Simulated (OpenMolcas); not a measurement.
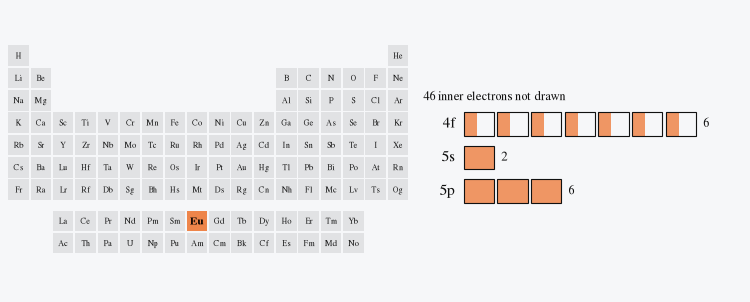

Left, the place of europium in the periodic table; right, the outer shells of the leading configuration of the lowest level: a box for each of the 2l + 1 orbitals, shaded by the share of the shell that is filled, with the electron count at the right.

# Run report: Eu³⁺ complex, multiconfigurational calculation (part 1 of 2)

- system: Eu³⁺ with 8 ligands (F; square antiprism, 2.22 Å), neutralised by 8 outer point charges of +0.62 e, whose field is part of the energies.
- method: state-averaged CASSCF, active space 6 electrons in the shell 4f, basis ANO-RCC-VDZP on the metal and ANO-RCC-VDZP on the ligands, DKH2 scalar Hamiltonian, spin-orbit coupling by RASSI with atomic mean-field integrals (OpenMolcas)

Input file:
```
&GATEWAY
Coord
9

Eu 0.0 0.0 0.0
F 1.691934 0.700822 1.254834
F -0.700822 1.691934 1.254834
F -1.691934 -0.700822 1.254834
F 0.700822 -1.691934 1.254834
F 1.691934 -0.700822 -1.254834
F 0.700822 1.691934 -1.254834
F -1.691934 0.700822 -1.254834
F -0.700822 -1.691934 -1.254834
Basis=Eu.ANO-RCC-VDZP,F.ANO-RCC-VDZP
Group=NoSym
NoMove
AngMom=0.0 0.0 0.0
AMFI
RICD
XField
8 Angstrom 0
3.825905 1.584742 2.837507 0.625000
-1.584742 3.825905 2.837507 0.625000
-3.825905 -1.584742 2.837507 0.625000
1.584742 -3.825905 2.837507 0.625000
3.825905 -1.584742 -2.837507 0.625000
1.584742 3.825905 -2.837507 0.625000
-3.825905 1.584742 -2.837507 0.625000
-1.584742 -3.825905 -2.837507 0.625000
&SEWARD
&RASSCF
FileOrb=start.orb
Symmetry=1
Spin=7
nActEl=6 0 0
Inactive=67
Ras2=7
CIRoot=7 7 1
SDav=7
CIMx=300
Iter=150 100
PrWF=0.3
OrbListing=Nothing
MaxOrb=0
LevShft=1.0
>>> COPY $Project.JobIph JOB001
&RASSCF
FileOrb=start.orb
Symmetry=1
Spin=5
nActEl=6 0 0
Inactive=67
Ras2=7
CIRoot=140 140 1
SDav=140
CIMx=300
Iter=150 100
PrWF=0.3
OrbListing=Nothing
MaxOrb=0
CIOnly
LevShft=1.0
>>> COPY $Project.JobIph JOB002
&RASSCF
FileOrb=start.orb
Symmetry=1
Spin=3
nActEl=6 0 0
Inactive=67
Ras2=7
CIRoot=162 162 1
SDav=588
CIMx=300
Iter=150 100
PrWF=0.3
OrbListing=Nothing
MaxOrb=0
CIOnly
LevShft=1.0
>>> COPY $Project.JobIph JOB003
&RASSI
NrOfJobIphs=3 7 77 3
1 2 3 4 5 6 7
1 2 3 4 5 6 7 8 9 10 11 12 13 14 15 16 17 18 19 20 21 22 23 24 25 26 27
28 29 30 31 32 33 34 35 36 37 38 39 40 41 42 43 44 45 46 47 48 49 50 51
52 53 54 55 56 57 58 59 60 61 62 63 64 65 66 67 68 69 70 71 72 73 74 75
76 77
1 2 3
IphNames
JOB001
JOB002
JOB003
EJob
SpinOrbit
DIPRint=1.0
SOCoupling=1000.0
Subsets=2
Property=9
'ANGMOM' 1 'ANGMOM' 2 'ANGMOM' 3 'MLTPL  1' 1 'MLTPL  1' 2 'MLTPL  1' 3
'AMFI' 1 'AMFI' 2 'AMFI' 3
SOProperty=3
'ANGMOM' 1 'ANGMOM' 2 'ANGMOM' 3
```

The file start.orb holds starting orbitals from an earlier step. A driver script formed the levels outside the program, from RASSI's spin-orbit matrix and the active-space energies, averaged over the components of each term or state.

Command:
```bash
OMP_NUM_THREADS=1 MOLCAS_MEM=2457 MOLCAS_PROJECT=a pymolcas a.inp > a.log  # once for each step of the input, in one work folder
```

Log (extracts):
```
--- SEWARD ---
Basis set label: EU.ANO-RCC...7S6P4D2F1G.

      Electronic valence basis set:
      ------------------
      Associated Effective Charge  63.000000 au
      Associated Actual Charge     63.000000 au
      Nuclear Model: Point charge

      Shell  nPrim  nBasis  Cartesian Spherical Contaminant
         s      25       7        X
         p      22       6        X
         d      15       4                 X
         f      11       2                 X
         g       4       1                 X
                  Relativistic Douglas-Kroll-Hess integrals:
                    - DKH order of Hamiltonian: 2
                    - DKH order of Properties : 0
                  Atomic mean-field integrals
--- RASSCF ---
Wave function specifications:
      -----------------------------

      Number of closed shell electrons         134
      Number of electrons in active shells       6
      Max number of holes in RAS1 space          0
      Max nr of electrons in RAS3 space          0
      Number of inactive orbitals               67
      Number of active orbitals                  7
      Number of secondary orbitals             106
      Spin quantum number                      3.0
      State symmetry                             1
Orbital specifications:
      -----------------------

      Symmetry species                           1
                                                 a
      Frozen orbitals                            0
      Inactive orbitals                         67
      Active orbitals                            7
      RAS1 orbitals                              0
      RAS2 orbitals                              7
      RAS3 orbitals                              0
      Secondary orbitals                       106
      Deleted orbitals                           0
      Number of basis functions                180
      Number of CSFs                             7
      Number of root(s) required                 7
      Iter CI   SX   CI       RASSCF       Energy    max ROT     max BLB   max BLB  Level Ln srch  Step   QN
          iter iter root      energy       change     param      element    value   shift minimum  type update
 Nr of preliminary CI iterations:   1
      Total energies have been shifted. Add               -11000.00 au
        1   1   10    0  -631.96848202    0.00E+00  -5.40E-02   46 138 1 -3.54E-01*  0.94   0.00    SX    NO
        2   1   11    0  -633.06107813   -1.09E+00* -1.97E-02   30 110 1 -9.01E-02*  0.81   0.00    SX    NO
        3   1   11    0  -633.17032804   -1.09E-01*  5.26E-03   64 172 1  4.66E-02*  0.81   0.00    SX    NO
        4   1   10    0  -633.18571097   -1.54E-02*  2.60E-03   29 109 1  1.39E-02*  0.84   0.00    SX    NO
        5   1   10    0  -633.19002265   -4.31E-03*  2.99E-03   29 109 1  5.94E-03*  0.83   2.23    LS   YES
        6   1   10    0  -633.19189479   -1.87E-03* -2.95E-03   21 102 1  1.15E-02*  0.83   1.07    QN   YES
        7   1    9    0  -633.19249496   -6.00E-04*  1.00E-03   25  97 1 -4.55E-03*  0.84   1.06    QN   YES
        8   1    9    0  -633.19267421   -1.79E-04*  6.65E-04   18 108 1 -1.74E-03*  0.84   1.67    LS   YES
        9   1    8    0  -633.19270825   -3.40E-05* -1.97E-04   26 107 1 -9.16E-04*  0.84   1.00    QN   YES
       10   1    7    0  -633.19272353   -1.53E-05* -1.11E-04   64 172 1  5.05E-04*  0.84   1.56    LS   YES
       11   1    7    0  -633.19272583   -2.29E-06* -7.94E-05   49 145 1  7.18E-04*  0.84   1.01    QN   YES
       12   1    7    0  -633.19272787   -2.05E-06*  4.59E-05   26  98 1  1.54E-04*  0.84   1.31    QN   YES
       13   1    6    0  -633.19272810   -2.24E-07*  1.80E-05   25 106 1  4.55E-05   0.84   1.17    QN   YES
       14   1    5    0  -633.19272812   -2.31E-08* -1.31E-05   64 172 1 -2.22E-05   0.84   1.42    QN   YES
       15   1    5    0  -633.19272813   -5.93E-09  -2.91E-06   21 102 1 -5.58E-06   0.84   1.12    QN   YES
      Convergence after 15 iterations
       16   1    5    0  -633.19272812    6.37E-09  -2.91E-06   25  97 1 -2.68E-06   0.84   1.12    QN   YES
      Natural orbitals and occupation numbers for root  1
      sym 1:   1.000000   0.000000   1.000000   1.000000   1.000000   1.000000   1.000000
      Natural orbitals and occupation numbers for root  2
      sym 1:   1.000000   0.000000   1.000000   1.000000   1.000000   1.000000   1.000000
      Natural orbitals and occupation numbers for root  3
      sym 1:   0.000000   1.000000   1.000000   1.000000   1.000000   1.000000   1.000000
::    RASSCF root number  1 Total energy: -11633.19417906
::    RASSCF root number  2 Total energy: -11633.19417906
::    RASSCF root number  3 Total energy: -11633.19256365
::    RASSCF root number  4 Total energy: -11633.19256365
::    RASSCF root number  5 Total energy: -11633.19234501
::    RASSCF root number  6 Total energy: -11633.19163321
::    RASSCF root number  7 Total energy: -11633.19163321
--- RASSCF ---
Wave function specifications:
      -----------------------------

      Number of closed shell electrons         134
      Number of electrons in active shells       6
      Max number of holes in RAS1 space          0
      Max nr of electrons in RAS3 space          0
      Number of inactive orbitals               67
      Number of active orbitals                  7
      Number of secondary orbitals             106
      Spin quantum number                      2.0
      State symmetry                             1
Orbital specifications:
      -----------------------

      Symmetry species                           1
                                                 a
      Frozen orbitals                            0
      Inactive orbitals                         67
      Active orbitals                            7
      RAS1 orbitals                              0
      RAS2 orbitals                              7
      RAS3 orbitals                              0
      Secondary orbitals                       106
      Deleted orbitals                           0
      Number of basis functions                180
      Number of CSFs                           140
      Number of root(s) required               140
      Iter CI   SX   CI       RASSCF       Energy    max ROT     max BLB   max BLB  Level Ln srch  Step   QN
          iter iter root      energy       change     param      element    value   shift minimum  type update
 Nr of preliminary CI iterations:   1
        1   1    0    0-11632.97070774    0.00E+00   0.00E+00   70  82 1 -1.82E-02*  0.00   0.00    SX    NO
      Natural orbitals and occupation numbers for root  1
      sym 1:   0.955637   0.800922   0.849283   0.800922   0.849283   0.788317   0.955637
      Natural orbitals and occupation numbers for root  2
      sym 1:   0.788557   0.798135   0.926943   0.856300   0.914564   0.926943   0.788557
      Natural orbitals and occupation numbers for root  3
      sym 1:   0.788557   0.798135   0.926943   0.856300   0.926943   0.914564   0.788557
::    RASSCF root number  1 Total energy: -11633.08309085
::    RASSCF root number  2 Total energy: -11633.08290897
::    RASSCF root number  3 Total energy: -11633.08290897
::    RASSCF root number  4 Total energy: -11633.08255110
::    RASSCF root number  5 Total energy: -11633.08255110
::    RASSCF root number  6 Total energy: -11633.06855327
::    RASSCF root number  7 Total energy: -11633.06855311
::    RASSCF root number  8 Total energy: -11633.06779809
::    RASSCF root number  9 Total energy: -11633.06770535
::    RASSCF root number 10 Total energy: -11633.06770535
::    RASSCF root number 11 Total energy: -11633.06749032
::    RASSCF root number 12 Total energy: -11633.06749032
::    RASSCF root number 13 Total energy: -11633.06719940
::    RASSCF root number 14 Total energy: -11633.06719940
::    RASSCF root number 15 Total energy: -11633.06673253
::    RASSCF root number 16 Total energy: -11633.06670496
::    RASSCF root number 17 Total energy: -11633.06604865
::    RASSCF root number 18 Total energy: -11633.06604865
::    RASSCF root number 19 Total energy: -11633.06602815
::    RASSCF root number 20 Total energy: -11633.06602815
::    RASSCF root number 21 Total energy: -11633.06564689
::    RASSCF root number 22 Total energy: -11633.06564689
::    RASSCF root number 23 Total energy: -11633.06169563
::    RASSCF root number 24 Total energy: -11633.06169563
::    RASSCF root number 25 Total energy: -11633.06155028
::    RASSCF root number 26 Total energy: -11633.06155028
::    RASSCF root number 27 Total energy: -11633.06097123
::    RASSCF root number 28 Total energy: -11633.06094792
::    RASSCF root number 29 Total energy: -11633.06069878
::    RASSCF root number 30 Total energy: -11633.06069878
--- RASSCF ---
Wave function specifications:
      -----------------------------

      Number of closed shell electrons         134
      Number of electrons in active shells       6
      Max number of holes in RAS1 space          0
      Max nr of electrons in RAS3 space          0
      Number of inactive orbitals               67
      Number of active orbitals                  7
      Number of secondary orbitals             106
      Spin quantum number                      1.0
      State symmetry                             1
Orbital specifications:
      -----------------------

      Symmetry species                           1
                                                 a
      Frozen orbitals                            0
      Inactive orbitals                         67
      Active orbitals                            7
      RAS1 orbitals                              0
      RAS2 orbitals                              7
      RAS3 orbitals                              0
      Secondary orbitals                       106
      Deleted orbitals                           0
      Number of basis functions                180
      Number of CSFs                           588
      Number of root(s) required               162
      Iter CI   SX   CI       RASSCF       Energy    max ROT     max BLB   max BLB  Level Ln srch  Step   QN
          iter iter root      energy       change     param      element    value   shift minimum  type update
 Nr of preliminary CI iterations:   1
        1   1    0    0-11632.96319703    0.00E+00   0.00E+00   70  82 1 -1.99E-02*  0.00   0.00    SX    NO
      Natural orbitals and occupation numbers for root  1
      sym 1:   0.873531   0.813318   0.936375   0.813318   0.936375   0.753552   0.873531
      Natural orbitals and occupation numbers for root  2
      sym 1:   0.859791   0.811529   0.940091   0.770701   0.942149   0.814145   0.861594
      Natural orbitals and occupation numbers for root  3
      sym 1:   0.859791   0.811529   0.942149   0.814145   0.940091   0.770701   0.861594
::    RASSCF root number  1 Total energy: -11632.98997752
::    RASSCF root number  2 Total energy: -11632.98996367
::    RASSCF root number  3 Total energy: -11632.98996367
::    RASSCF root number  4 Total energy: -11632.98531955
::    RASSCF root number  5 Total energy: -11632.98527376
::    RASSCF root number  6 Total energy: -11632.98527376
::    RASSCF root number  7 Total energy: -11632.98514450
::    RASSCF root number  8 Total energy: -11632.98514450
::    RASSCF root number  9 Total energy: -11632.98497382
::    RASSCF root number 10 Total energy: -11632.98497380
::    RASSCF root number 11 Total energy: -11632.98483007
::    RASSCF root number 12 Total energy: -11632.98483007
::    RASSCF root number 13 Total energy: -11632.98475427
::    RASSCF root number 14 Total energy: -11632.98475427
::    RASSCF root number 15 Total energy: -11632.98475310
::    RASSCF root number 16 Total energy: -11632.98475310
::    RASSCF root number 17 Total energy: -11632.98450556
::    RASSCF root number 18 Total energy: -11632.98450556
::    RASSCF root number 19 Total energy: -11632.98441927
::    RASSCF root number 20 Total energy: -11632.98441927
::    RASSCF root number 21 Total energy: -11632.98434411
::    RASSCF root number 22 Total energy: -11632.98434411
::    RASSCF root number 23 Total energy: -11632.98429094
::    RASSCF root number 24 Total energy: -11632.98428563
::    RASSCF root number 25 Total energy: -11632.98292289
::    RASSCF root number 26 Total energy: -11632.98292289
::    RASSCF root number 27 Total energy: -11632.98095959
::    RASSCF root number 28 Total energy: -11632.98082531
::    RASSCF root number 29 Total energy: -11632.98082531
::    RASSCF root number 30 Total energy: -11632.98062927
```

(Continued in part 2.) Outcome of the run: converged.

Timing: the OpenMolcas run behind this (9 atoms in its input) took 3.6 min on one thread of Arm Neoverse V1. The host was shared, so the time is rough.
